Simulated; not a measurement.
# Run report: CH₇FGe, molecular dynamics (part 1 of 4)

The run: molecular dynamics of CH₇FGe. Method and program: RKS B3LYP-D4/def2-SVP.

It belongs to a series of runs on one base structure; here: dynamics from the highest image of the converged band.

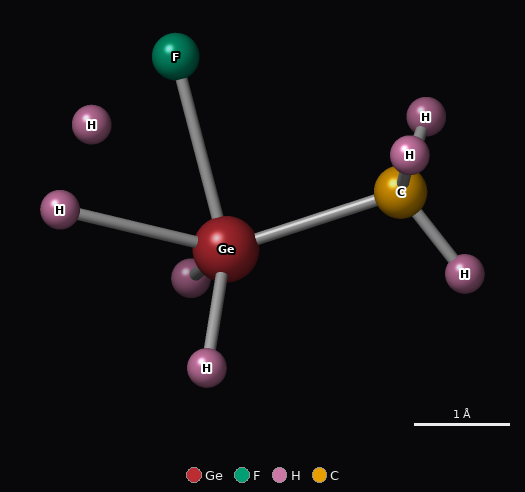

**Figure 1.** The input geometry (ball-and-stick view, seen on its broad side). Sticks mark near contacts.

## Input file
```yaml
crystal:
  periodic: [false, false, false]
  atoms:
    - { symbol: Ge, position_ang: [0.158195, -0.122399, -0.328091] }
    - { symbol: F, position_ang: [-0.629418, -0.410132, 1.592765] }
    - { symbol: H, position_ang: [1.537881, 0.210722, -0.963129] }
    - { symbol: C, position_ang: [-0.872846, 1.54221, -0.367869] }
    - { symbol: H, position_ang: [-1.913321, 1.360143, -0.068615] }
    - { symbol: H, position_ang: [-0.426561, 2.271993, 0.323359] }
    - { symbol: H, position_ang: [-0.836198, 1.955669, -1.388389] }
    - { symbol: H, position_ang: [-0.49405, -1.327036, -1.019544] }
    - { symbol: H, position_ang: [1.234269, -1.091117, 0.896799] }
    - { symbol: H, position_ang: [0.446348, -0.914855, 1.451112] }
basis:
  gaussian: { orbitals: def2-SVP }
hamiltonian:
  xc: b3lyp
  dispersion: d4
md:
  timestep: 0.5
  n_steps: 200
  ensemble: nve
  temperature: 300.0
  initial_velocities: maxwell_boltzmann
  seed: 8377
```

Run on 2 threads of Arm Neoverse N1, 24 GiB of memory available, shared host.

Command:
```bash
dft run input.yaml --threads 2 --pin off --max-ram 3072MiB --backend cpu --events-out ev --progress --plain --runs-dir out
```

## Log
```
Engine: dft, aarch64-unknown-linux-gnu
Functional definition: B3LYP
  parameter a0 = 0.2
  parameter ax = 0.72
  parameter ac = 0.81
  exchange = (1 - a0 - ax)*slater_x + ax*b88_x + a0*exact_x
  correlation = (1 - ac)*vwn_rpa_c + ac*lyp_c
1026 factors; integrals over basis functions are off by at most 3.7e-4 eV
mean field evaluation 1: about -60369.7165 eV, gradient 5.5e1 eV
mean field evaluation 2: about -60362.3539 eV, gradient 8.1e1 eV
mean field evaluation 4: about -60375.8260 eV, gradient 4.2e0 eV
mean field evaluation 8: about -60375.8657 eV, gradient 8.1e-2 eV
mean field -60375.86570251 eV, -2218.7721403355 hartree, gradient 2.1e-5 eV, S^2 0.000000; 0 other end points of the search recorded, 0 dependent functions left out
the calculation of the forces begins
reference -60375.86594376 eV, -2218.7721492015 hartree; 27, 27 occupied and 68, 68 virtual orbitals, 1026 factors
md step     0: t =     0.00 fs  T =   300.0 K  F+E_penalty+E_count = -60376.10466269 eV  E_kin = 0.310224 eV  conserved = -60375.79443869 eV  (24 SCF iters)
these checks for a lower state are left out or cut short: starts, cluster_reference, orbital_swaps, neighbouring_geometries, increment
1026 factors; integrals over basis functions are off by at most 3.7e-4 eV
mean field evaluation 16: about -60375.8591 eV, gradient 6.2e-1 eV
mean field -60375.86406712 eV, -2218.7720802363 hartree, gradient 7.6e-5 eV, S^2 0.000000; 0 other end points of the search recorded, 0 dependent functions left out
the calculation of the forces begins
reference -60375.86430849 eV, -2218.7720891062 hartree; 27, 27 occupied and 68, 68 virtual orbitals, 1026 factors
md step     1: t =     0.50 fs  T =   298.6 K  F+E_penalty+E_count = -60376.10321598 eV  E_kin = 0.308790 eV  conserved = -60375.79442593 eV  (26 SCF iters, 3 dispersion substeps)
[... from here on the SCF iterations and repeated set-up lines of each step are left out, up to the last step ...]
md step     2: t =     1.00 fs  T =   294.6 K  F+E_penalty+E_count = -60376.09905542 eV  E_kin = 0.304667 eV  conserved = -60375.79438828 eV  (26 SCF iters, 3 dispersion substeps)
md step     3: t =     1.50 fs  T =   288.6 K  F+E_penalty+E_count = -60376.09278628 eV  E_kin = 0.298452 eV  conserved = -60375.79433460 eV  (26 SCF iters, 3 dispersion substeps)
md step     4: t =     2.00 fs  T =   281.4 K  F+E_penalty+E_count = -60376.08526454 eV  E_kin = 0.290988 eV  conserved = -60375.79427703 eV  (26 SCF iters, 3 dispersion substeps)
md step     5: t =     2.50 fs  T =   273.9 K  F+E_penalty+E_count = -60376.07741057 eV  E_kin = 0.283185 eV  conserved = -60375.79422581 eV  (26 SCF iters, 3 dispersion substeps)
md step     6: t =     3.00 fs  T =   266.8 K  F+E_penalty+E_count = -60376.07004550 eV  E_kin = 0.275859 eV  conserved = -60375.79418698 eV  (26 SCF iters, 3 dispersion substeps)
md step     7: t =     3.50 fs  T =   260.7 K  F+E_penalty+E_count = -60376.06379020 eV  E_kin = 0.269629 eV  conserved = -60375.79416135 eV  (26 SCF iters, 3 dispersion substeps)
md step     8: t =     4.00 fs  T =   256.2 K  F+E_penalty+E_count = -60376.05904499 eV  E_kin = 0.264900 eV  conserved = -60375.79414517 eV  (26 SCF iters, 3 dispersion substeps)
md step     9: t =     4.50 fs  T =   253.3 K  F+E_penalty+E_count = -60376.05604136 eV  E_kin = 0.261908 eV  conserved = -60375.79413293 eV  (26 SCF iters, 3 dispersion substeps)
md step    10: t =     5.00 fs  T =   252.2 K  F+E_penalty+E_count = -60376.05493280 eV  E_kin = 0.260815 eV  conserved = -60375.79411820 eV  (26 SCF iters, 3 dispersion substeps)
md step    11: t =     5.50 fs  T =   253.2 K  F+E_penalty+E_count = -60376.05589570 eV  E_kin = 0.261798 eV  conserved = -60375.79409759 eV  (26 SCF iters, 3 dispersion substeps)
md step    12: t =     6.00 fs  T =   256.4 K  F+E_penalty+E_count = -60376.05921592 eV  E_kin = 0.265145 eV  conserved = -60375.79407127 eV  (26 SCF iters, 3 dispersion substeps)
md step    13: t =     6.50 fs  T =   262.4 K  F+E_penalty+E_count = -60376.06536519 eV  E_kin = 0.271321 eV  conserved = -60375.79404443 eV  (26 SCF iters, 3 dispersion substeps)
md step    14: t =     7.00 fs  T =   271.7 K  F+E_penalty+E_count = -60376.07501468 eV  E_kin = 0.280984 eV  conserved = -60375.79403068 eV  (26 SCF iters, 3 dispersion substeps)
md step    15: t =     7.50 fs  T =   285.0 K  F+E_penalty+E_count = -60376.08878072 eV  E_kin = 0.294728 eV  conserved = -60375.79405277 eV  (26 SCF iters, 3 dispersion substeps)
md step    16: t =     8.00 fs  T =   302.2 K  F+E_penalty+E_count = -60376.10665701 eV  E_kin = 0.312532 eV  conserved = -60375.79412503 eV  (26 SCF iters, 3 dispersion substeps)
md step    17: t =     8.50 fs  T =   322.5 K  F+E_penalty+E_count = -60376.12771732 eV  E_kin = 0.333485 eV  conserved = -60375.79423192 eV  (25 SCF iters, 3 dispersion substeps)
md step    18: t =     9.00 fs  T =   344.5 K  F+E_penalty+E_count = -60376.15054913 eV  E_kin = 0.356224 eV  conserved = -60375.79432521 eV  (25 SCF iters, 3 dispersion substeps)
md step    19: t =     9.50 fs  T =   367.3 K  F+E_penalty+E_count = -60376.17414748 eV  E_kin = 0.379808 eV  conserved = -60375.79433911 eV  (26 SCF iters, 3 dispersion substeps)
md step    20: t =    10.00 fs  T =   391.3 K  F+E_penalty+E_count = -60376.19886855 eV  E_kin = 0.404639 eV  conserved = -60375.79422968 eV  (26 SCF iters, 3 dispersion substeps)
md step    21: t =    10.50 fs  T =   418.6 K  F+E_penalty+E_count = -60376.22692655 eV  E_kin = 0.432895 eV  conserved = -60375.79403165 eV  (26 SCF iters, 3 dispersion substeps)
md step    22: t =    11.00 fs  T =   452.4 K  F+E_penalty+E_count = -60376.26170750 eV  E_kin = 0.467833 eV  conserved = -60375.79387461 eV  (26 SCF iters, 3 dispersion substeps)
md step    23: t =    11.50 fs  T =   495.0 K  F+E_penalty+E_count = -60376.30576597 eV  E_kin = 0.511865 eV  conserved = -60375.79390130 eV  (29 SCF iters, 3 dispersion substeps)
md step    24: t =    12.00 fs  T =   546.0 K  F+E_penalty+E_count = -60376.35875277 eV  E_kin = 0.564619 eV  conserved = -60375.79413385 eV  (29 SCF iters, 3 dispersion substeps)
md step    25: t =    12.50 fs  T =   602.2 K  F+E_penalty+E_count = -60376.41714770 eV  E_kin = 0.622708 eV  conserved = -60375.79444018 eV  (29 SCF iters, 3 dispersion substeps)
md step    26: t =    13.00 fs  T =   659.1 K  F+E_penalty+E_count = -60376.47624506 eV  E_kin = 0.681598 eV  conserved = -60375.79464658 eV  (29 SCF iters, 3 dispersion substeps)
md step    27: t =    13.50 fs  T =   713.8 K  F+E_penalty+E_count = -60376.53278729 eV  E_kin = 0.738119 eV  conserved = -60375.79466810 eV  (29 SCF iters, 3 dispersion substeps)
md step    28: t =    14.00 fs  T =   765.7 K  F+E_penalty+E_count = -60376.58632358 eV  E_kin = 0.791785 eV  conserved = -60375.79453812 eV  (29 SCF iters, 3 dispersion substeps)
md step    29: t =    14.50 fs  T =   816.6 K  F+E_penalty+E_count = -60376.63873618 eV  E_kin = 0.844382 eV  conserved = -60375.79435420 eV  (29 SCF iters, 3 dispersion substeps)
md step    30: t =    15.00 fs  T =   868.9 K  F+E_penalty+E_count = -60376.69270453 eV  E_kin = 0.898495 eV  conserved = -60375.79420960 eV  (29 SCF iters, 3 dispersion substeps)
md step    31: t =    15.50 fs  T =   924.6 K  F+E_penalty+E_count = -60376.75028215 eV  E_kin = 0.956120 eV  conserved = -60375.79416246 eV  (29 SCF iters, 3 dispersion substeps)
md step    32: t =    16.00 fs  T =   984.4 K  F+E_penalty+E_count = -60376.81214365 eV  E_kin = 1.017899 eV  conserved = -60375.79424468 eV  (29 SCF iters, 3 dispersion substeps)
md step    33: t =    16.50 fs  T =  1047.0 K  F+E_penalty+E_count = -60376.87716702 eV  E_kin = 1.082702 eV  conserved = -60375.79446540 eV  (29 SCF iters, 3 dispersion substeps)
md step    34: t =    17.00 fs  T =  1109.6 K  F+E_penalty+E_count = -60376.94220599 eV  E_kin = 1.147435 eV  conserved = -60375.79477113 eV  (29 SCF iters, 3 dispersion substeps)
md step    35: t =    17.50 fs  T =  1168.0 K  F+E_penalty+E_count = -60377.00284890 eV  E_kin = 1.207833 eV  conserved = -60375.79501612 eV  (29 SCF iters, 3 dispersion substeps)
md step    36: t =    18.00 fs  T =  1219.2 K  F+E_penalty+E_count = -60377.05573829 eV  E_kin = 1.260729 eV  conserved = -60375.79500952 eV  (25 SCF iters, 3 dispersion substeps)
md step    37: t =    18.50 fs  T =  1263.7 K  F+E_penalty+E_count = -60377.10145498 eV  E_kin = 1.306781 eV  conserved = -60375.79467408 eV  (29 SCF iters, 3 dispersion substeps)
md step    38: t =    19.00 fs  T =  1306.7 K  F+E_penalty+E_count = -60377.14544147 eV  E_kin = 1.351228 eV  conserved = -60375.79421397 eV  (29 SCF iters, 3 dispersion substeps)
md step    39: t =    19.50 fs  T =  1354.5 K  F+E_penalty+E_count = -60377.19471618 eV  E_kin = 1.400679 eV  conserved = -60375.79403723 eV  (28 SCF iters, 3 dispersion substeps)
md step    40: t =    20.00 fs  T =  1409.5 K  F+E_penalty+E_count = -60377.25187233 eV  E_kin = 1.457519 eV  conserved = -60375.79435323 eV  (28 SCF iters, 3 dispersion substeps)
md step    41: t =    20.50 fs  T =  1467.2 K  F+E_penalty+E_count = -60377.31211218 eV  E_kin = 1.517194 eV  conserved = -60375.79491794 eV  (28 SCF iters, 3 dispersion substeps)
md step    42: t =    21.00 fs  T =  1519.7 K  F+E_penalty+E_count = -60377.36679638 eV  E_kin = 1.571495 eV  conserved = -60375.79530150 eV  (29 SCF iters, 3 dispersion substeps)
md step    43: t =    21.50 fs  T =  1561.3 K  F+E_penalty+E_count = -60377.40980681 eV  E_kin = 1.614508 eV  conserved = -60375.79529857 eV  (29 SCF iters, 3 dispersion substeps)
md step    44: t =    22.00 fs  T =  1591.6 K  F+E_penalty+E_count = -60377.44085372 eV  E_kin = 1.645851 eV  conserved = -60375.79500315 eV  (28 SCF iters, 3 dispersion substeps)
md step    45: t =    22.50 fs  T =  1614.6 K  F+E_penalty+E_count = -60377.46425953 eV  E_kin = 1.669623 eV  conserved = -60375.79463693 eV  (27 SCF iters, 3 dispersion substeps)
md step    46: t =    23.00 fs  T =  1635.5 K  F+E_penalty+E_count = -60377.48557788 eV  E_kin = 1.691193 eV  conserved = -60375.79438446 eV  (27 SCF iters, 3 dispersion substeps)
md step    47: t =    23.50 fs  T =  1657.8 K  F+E_penalty+E_count = -60377.50867571 eV  E_kin = 1.714335 eV  conserved = -60375.79434092 eV  (27 SCF iters, 3 dispersion substeps)
md step    48: t =    24.00 fs  T =  1682.4 K  F+E_penalty+E_count = -60377.53427235 eV  E_kin = 1.739745 eV  conserved = -60375.79452766 eV  (27 SCF iters, 3 dispersion substeps)
md step    49: t =    24.50 fs  T =  1706.6 K  F+E_penalty+E_count = -60377.55961403 eV  E_kin = 1.764722 eV  conserved = -60375.79489245 eV  (28 SCF iters, 3 dispersion substeps)
md step    50: t =    25.00 fs  T =  1725.1 K  F+E_penalty+E_count = -60377.57922907 eV  E_kin = 1.783942 eV  conserved = -60375.79528720 eV  (27 SCF iters, 3 dispersion substeps)
md step    51: t =    25.50 fs  T =  1732.8 K  F+E_penalty+E_count = -60377.58729081 eV  E_kin = 1.791810 eV  conserved = -60375.79548069 eV  (27 SCF iters, 3 dispersion substeps)
md step    52: t =    26.00 fs  T =  1727.1 K  F+E_penalty+E_count = -60377.58122566 eV  E_kin = 1.785935 eV  conserved = -60375.79529055 eV  (27 SCF iters, 3 dispersion substeps)
md step    53: t =    26.50 fs  T =  1711.2 K  F+E_penalty+E_count = -60377.56433208 eV  E_kin = 1.769540 eV  conserved = -60375.79479213 eV  (27 SCF iters, 3 dispersion substeps)
md step    54: t =    27.00 fs  T =  1692.3 K  F+E_penalty+E_count = -60377.54438564 eV  E_kin = 1.750012 eV  conserved = -60375.79437348 eV  (24 SCF iters, 3 dispersion substeps)
md step    55: t =    27.50 fs  T =  1676.2 K  F+E_penalty+E_count = -60377.52777802 eV  E_kin = 1.733366 eV  conserved = -60375.79441241 eV  (25 SCF iters, 3 dispersion substeps)
md step    56: t =    28.00 fs  T =  1662.5 K  F+E_penalty+E_count = -60377.51405032 eV  E_kin = 1.719196 eV  conserved = -60375.79485421 eV  (25 SCF iters, 3 dispersion substeps)
md step    57: t =    28.50 fs  T =  1645.3 K  F+E_penalty+E_count = -60377.49668083 eV  E_kin = 1.701400 eV  conserved = -60375.79528085 eV  (25 SCF iters, 3 dispersion substeps)
md step    58: t =    29.00 fs  T =  1618.6 K  F+E_penalty+E_count = -60377.46915691 eV  E_kin = 1.673787 eV  conserved = -60375.79536945 eV  (24 SCF iters, 3 dispersion substeps)
md step    59: t =    29.50 fs  T =  1580.9 K  F+E_penalty+E_count = -60377.42993271 eV  E_kin = 1.634814 eV  conserved = -60375.79511879 eV  (25 SCF iters, 3 dispersion substeps)
md step    60: t =    30.00 fs  T =  1535.6 K  F+E_penalty+E_count = -60377.38268947 eV  E_kin = 1.587958 eV  conserved = -60375.79473135 eV  (25 SCF iters, 3 dispersion substeps)
md step    61: t =    30.50 fs  T =  1488.2 K  F+E_penalty+E_count = -60377.33337462 eV  E_kin = 1.538965 eV  conserved = -60375.79440994 eV  (25 SCF iters, 3 dispersion substeps)
md step    62: t =    31.00 fs  T =  1443.6 K  F+E_penalty+E_count = -60377.28702422 eV  E_kin = 1.492758 eV  conserved = -60375.79426590 eV  (25 SCF iters, 3 dispersion substeps)
md step    63: t =    31.50 fs  T =  1403.8 K  F+E_penalty+E_count = -60377.24598002 eV  E_kin = 1.451654 eV  conserved = -60375.79432595 eV  (25 SCF iters, 3 dispersion substeps)
md step    64: t =    32.00 fs  T =  1368.3 K  F+E_penalty+E_count = -60377.20945851 eV  E_kin = 1.414907 eV  conserved = -60375.79455201 eV  (25 SCF iters, 3 dispersion substeps)
md step    65: t =    32.50 fs  T =  1333.8 K  F+E_penalty+E_count = -60377.17412557 eV  E_kin = 1.379297 eV  conserved = -60375.79482856 eV  (25 SCF iters, 3 dispersion substeps)
md step    66: t =    33.00 fs  T =  1296.8 K  F+E_penalty+E_count = -60377.13595410 eV  E_kin = 1.340997 eV  conserved = -60375.79495736 eV  (25 SCF iters, 3 dispersion substeps)
md step    67: t =    33.50 fs  T =  1255.8 K  F+E_penalty+E_count = -60377.09336201 eV  E_kin = 1.298619 eV  conserved = -60375.79474336 eV  (25 SCF iters, 3 dispersion substeps)
md step    68: t =    34.00 fs  T =  1214.5 K  F+E_penalty+E_count = -60377.05007754 eV  E_kin = 1.255889 eV  conserved = -60375.79418831 eV  (25 SCF iters, 3 dispersion substeps)
md step    69: t =    34.50 fs  T =  1180.9 K  F+E_penalty+E_count = -60377.01481838 eV  E_kin = 1.221195 eV  conserved = -60375.79362312 eV  (25 SCF iters, 3 dispersion substeps)
md step    70: t =    35.00 fs  T =  1163.1 K  F+E_penalty+E_count = -60376.99618159 eV  E_kin = 1.202691 eV  conserved = -60375.79349013 eV  (24 SCF iters, 3 dispersion substeps)
md step    71: t =    35.50 fs  T =  1162.7 K  F+E_penalty+E_count = -60376.99619604 eV  E_kin = 1.202320 eV  conserved = -60375.79387580 eV  (25 SCF iters, 3 dispersion substeps)
md step    72: t =    36.00 fs  T =  1174.7 K  F+E_penalty+E_count = -60377.00909186 eV  E_kin = 1.214684 eV  conserved = -60375.79440768 eV  (25 SCF iters, 3 dispersion substeps)
md step    73: t =    36.50 fs  T =  1191.4 K  F+E_penalty+E_count = -60377.02668338 eV  E_kin = 1.232012 eV  conserved = -60375.79467185 eV  (25 SCF iters, 3 dispersion substeps)
md step    74: t =    37.00 fs  T =  1208.8 K  F+E_penalty+E_count = -60377.04459559 eV  E_kin = 1.250034 eV  conserved = -60375.79456122 eV  (25 SCF iters, 3 dispersion substeps)
md step    75: t =    37.50 fs  T =  1228.1 K  F+E_penalty+E_count = -60377.06415376 eV  E_kin = 1.269917 eV  conserved = -60375.79423691 eV  (25 SCF iters, 3 dispersion substeps)
md step    76: t =    38.00 fs  T =  1253.5 K  F+E_penalty+E_count = -60377.09013413 eV  E_kin = 1.296211 eV  conserved = -60375.79392326 eV  (24 SCF iters, 3 dispersion substeps)
md step    77: t =    38.50 fs  T =  1289.6 K  F+E_penalty+E_count = -60377.12729424 eV  E_kin = 1.333514 eV  conserved = -60375.79378070 eV  (25 SCF iters, 3 dispersion substeps)
md step    78: t =    39.00 fs  T =  1338.3 K  F+E_penalty+E_count = -60377.17779658 eV  E_kin = 1.383916 eV  conserved = -60375.79388102 eV  (25 SCF iters, 3 dispersion substeps)
md step    79: t =    39.50 fs  T =  1398.2 K  F+E_penalty+E_count = -60377.24004768 eV  E_kin = 1.445832 eV  conserved = -60375.79421595 eV  (25 SCF iters, 3 dispersion substeps)
md step    80: t =    40.00 fs  T =  1464.2 K  F+E_penalty+E_count = -60377.30882803 eV  E_kin = 1.514142 eV  conserved = -60375.79468631 eV  (25 SCF iters, 3 dispersion substeps)
md step    81: t =    40.50 fs  T =  1529.7 K  F+E_penalty+E_count = -60377.37689856 eV  E_kin = 1.581805 eV  conserved = -60375.79509391 eV  (25 SCF iters, 3 dispersion substeps)
md step    82: t =    41.00 fs  T =  1588.8 K  F+E_penalty+E_count = -60377.43815938 eV  E_kin = 1.642958 eV  conserved = -60375.79520156 eV  (25 SCF iters, 3 dispersion substeps)
md step    83: t =    41.50 fs  T =  1640.4 K  F+E_penalty+E_count = -60377.49120437 eV  E_kin = 1.696286 eV  conserved = -60375.79491849 eV  (24 SCF iters, 3 dispersion substeps)
md step    84: t =    42.00 fs  T =  1688.5 K  F+E_penalty+E_count = -60377.54047372 eV  E_kin = 1.746001 eV  conserved = -60375.79447256 eV  (24 SCF iters, 3 dispersion substeps)
md step    85: t =    42.50 fs  T =  1739.0 K  F+E_penalty+E_count = -60377.59260983 eV  E_kin = 1.798301 eV  conserved = -60375.79430905 eV  (24 SCF iters, 3 dispersion substeps)
md step    86: t =    43.00 fs  T =  1794.1 K  F+E_penalty+E_count = -60377.64992122 eV  E_kin = 1.855286 eV  conserved = -60375.79463563 eV  (24 SCF iters, 3 dispersion substeps)
md step    87: t =    43.50 fs  T =  1849.2 K  F+E_penalty+E_count = -60377.70740122 eV  E_kin = 1.912222 eV  conserved = -60375.79517899 eV  (25 SCF iters, 3 dispersion substeps)
md step    88: t =    44.00 fs  T =  1896.5 K  F+E_penalty+E_count = -60377.75664799 eV  E_kin = 1.961141 eV  conserved = -60375.79550686 eV  (25 SCF iters, 3 dispersion substeps)
md step    89: t =    44.50 fs  T =  1931.0 K  F+E_penalty+E_count = -60377.79225804 eV  E_kin = 1.996812 eV  conserved = -60375.79544577 eV  (24 SCF iters, 3 dispersion substeps)
md step    90: t =    45.00 fs  T =  1953.0 K  F+E_penalty+E_count = -60377.81467915 eV  E_kin = 2.019558 eV  conserved = -60375.79512154 eV  (23 SCF iters, 3 dispersion substeps)
md step    91: t =    45.50 fs  T =  1966.7 K  F+E_penalty+E_count = -60377.82854102 eV  E_kin = 2.033777 eV  conserved = -60375.79476451 eV  (24 SCF iters, 3 dispersion substeps)
md step    92: t =    46.00 fs  T =  1977.2 K  F+E_penalty+E_count = -60377.83916623 eV  E_kin = 2.044616 eV  conserved = -60375.79455054 eV  (24 SCF iters, 3 dispersion substeps)
md step    93: t =    46.50 fs  T =  1987.5 K  F+E_penalty+E_count = -60377.84975087 eV  E_kin = 2.055193 eV  conserved = -60375.79455743 eV  (24 SCF iters, 3 dispersion substeps)
md step    94: t =    47.00 fs  T =  1997.2 K  F+E_penalty+E_count = -60377.86006426 eV  E_kin = 2.065285 eV  conserved = -60375.79477898 eV  (24 SCF iters, 3 dispersion substeps)
md step    95: t =    47.50 fs  T =  2003.2 K  F+E_penalty+E_count = -60377.86655527 eV  E_kin = 2.071430 eV  conserved = -60375.79512522 eV  (24 SCF iters, 3 dispersion substeps)
md step    96: t =    48.00 fs  T =  2000.2 K  F+E_penalty+E_count = -60377.86382767 eV  E_kin = 2.068410 eV  conserved = -60375.79541740 eV  (24 SCF iters, 3 dispersion substeps)
md step    97: t =    48.50 fs  T =  1984.5 K  F+E_penalty+E_count = -60377.84751312 eV  E_kin = 2.052084 eV  conserved = -60375.79542938 eV  (24 SCF iters, 3 dispersion substeps)
md step    98: t =    49.00 fs  T =  1956.0 K  F+E_penalty+E_count = -60377.81771471 eV  E_kin = 2.022675 eV  conserved = -60375.79503992 eV  (24 SCF iters, 3 dispersion substeps)
md step    99: t =    49.50 fs  T =  1920.7 K  F+E_penalty+E_count = -60377.78062072 eV  E_kin = 1.986196 eV  conserved = -60375.79442508 eV  (24 SCF iters, 3 dispersion substeps)
```

The B3LYP-D4/def2-SVP dynamics run behind this (10 atoms in its input) took 11 min (wall time) on 2 threads of Arm Neoverse N1. The machine was shared, so the time is rough. The program was a development build.
